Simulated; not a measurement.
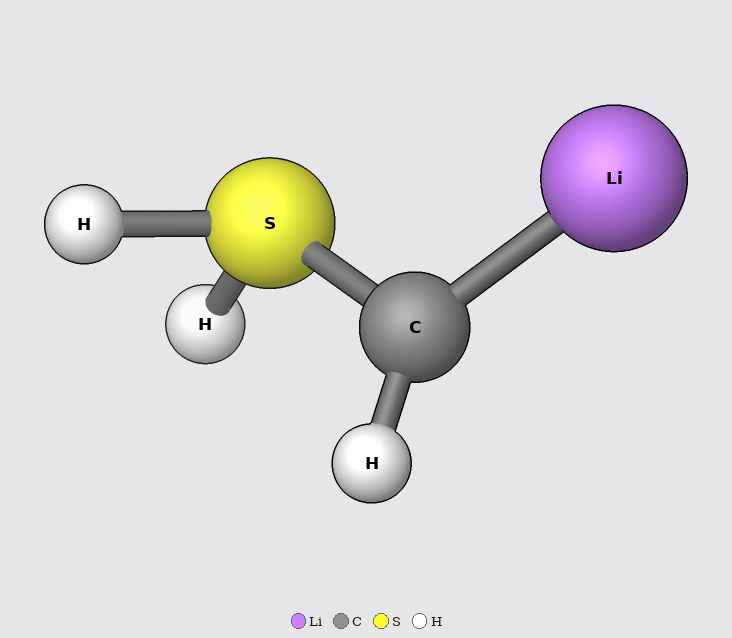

The geometry was computed by an optimisation with PBE-D4/def2-SVP. No frequency run is at hand to confirm it as a minimum. Properties computed with RKS PBE-D4/def2-SVP.

Computed properties:

The species is CH₃LiS.
- dipole moment: 4.30 D

The run behind this (6 atoms in its input) needed 18 s of wall time on 2 threads of Arm Neoverse V1. The host was shared, and the program was a development build.
